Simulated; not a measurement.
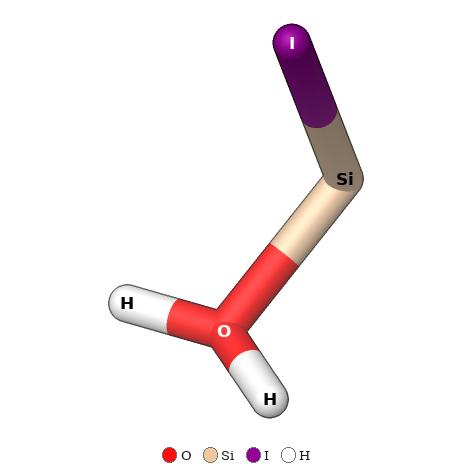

The picture shows the input geometry.

Input file:

```yaml
crystal:
  periodic: [false, false, false]
  atoms:
    - {symbol: O, position_ang: [-0.435780, -1.115885, 0.247406]}
    - {symbol: Si, position_ang: [0.458570, 0.012909, -0.685607]}
    - {symbol: I, position_ang: [-0.428756, 2.384264, 0.374257]}
    - {symbol: H, position_ang: [-1.259124, -1.316062, -0.200285]}
    - {symbol: H, position_ang: [-0.037222, -1.083701, 1.131157]}
basis:
  gaussian: {orbitals: def2-SVPD}
total_charge: -1
hamiltonian: {xc: pbe, dispersion: d4}
relax: {f_tol: 0.03, max_steps: 250}
```

It was started with:

```sh
dft run in.yaml --threads 2 --pin off --events-out ev --progress --plain --max-ram 4352MiB
```

Output (its end):

```
mean field -18047.95743406 eV, -663.2502023566 hartree, gradient 1.5e-5 eV, S^2 0.000000; 5 other end points of the search recorded, 0 dependent functions left out
the calculation of the forces begins
reference -18047.95747953 eV, -663.2502040277 hartree; 25, 25 occupied and 73, 73 virtual orbitals, 922 factors
Total energy: -18048.06783957 eV, -663.2542596846 hartree
Atom 0 at    -0.839573    -1.834151     0.406905 Å, force     0.003222    -0.012163     0.000094 eV/Å
Atom 1 at     1.358225     0.657297    -0.314902 Å, force    -0.000485    -0.001009     0.000241 eV/Å
Atom 2 at    -0.526485     2.453669     0.041930 Å, force     0.000767     0.000110    -0.000208 eV/Å
Atom 3 at    -1.592319    -1.235145     0.557253 Å, force    -0.001514     0.005112     0.000046 eV/Å
Atom 4 at    -0.102160    -1.160146     0.175742 Å, force    -0.001990     0.007950    -0.000173 eV/Å
Dipole moment:    -0.554655     0.992730     0.074102 e Å
```

The calculation behind this (5 atoms in its input) took 48 s of wall time on 2 threads of Arm Neoverse V1. The host was shared, so the time is rough. The program was a development build.
